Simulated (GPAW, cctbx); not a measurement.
# Convergence of structure factors with the cutoff: BiPt

BiPt (space group P6₃/mmc, No. 194), with a = 3.858 Å and c = 7.420 Å. Three structure factors of the conventional cell, by PBE in GPAW, with cutoffs from 250 eV to 750 eV on a 7 × 7 × 3 mesh. The cell and the atoms were relaxed with PBE first.

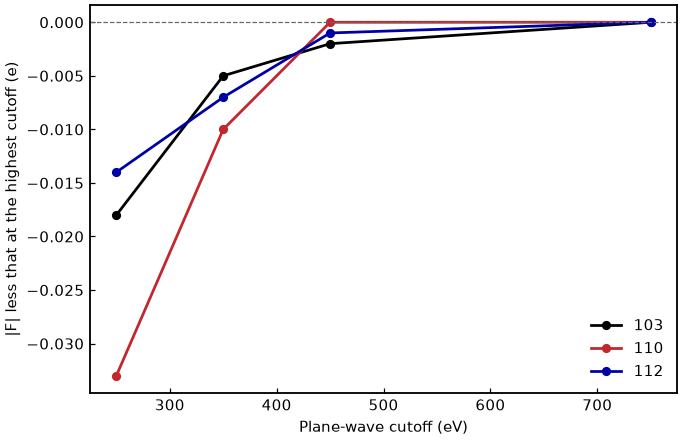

At 250 eV the worst of the three is off by 0.033 e from the last run. From 450 eV on, all three stay within 0.005 e of it. Bonding changes these structure factors by 0.24, 0.23 and 0.23 e.

Unless a measurement is named, the values are calculated.

What the underlying runs cost (BiPt), on shared hosts:

| program | run | level | atoms | k-mesh | cutoff | hardware | runs | wall time |
| --- | --- | --- | --- | --- | --- | --- | --- | --- |
| GPAW | SCF and density | PBE | 4 | 7×7×3 | 450 eV | 4 MPI ranks of Arm Neoverse N1 | 1 | 22 s |
| cctbx | structure factors | – | – | – | – | 1 thread of Arm Neoverse N1 | 2 | 0.45 to 0.51 s each |
| GPAW | SCF and density | PBE | 4 | 7×7×3 | 250 eV | 4 MPI ranks of Arm Neoverse N1 | 1 | 12 s |
| GPAW | SCF and density | PBE | 4 | 7×7×3 | 350 eV | 4 MPI ranks of Arm Neoverse N1 | 1 | 20 s |
| GPAW | SCF and density | PBE | 4 | 7×7×3 | 750 eV | 4 MPI ranks of Arm Neoverse N1 | 1 | 37 s |

Each time is that of one step. Some steps read the files of earlier runs, which need not all be listed here.
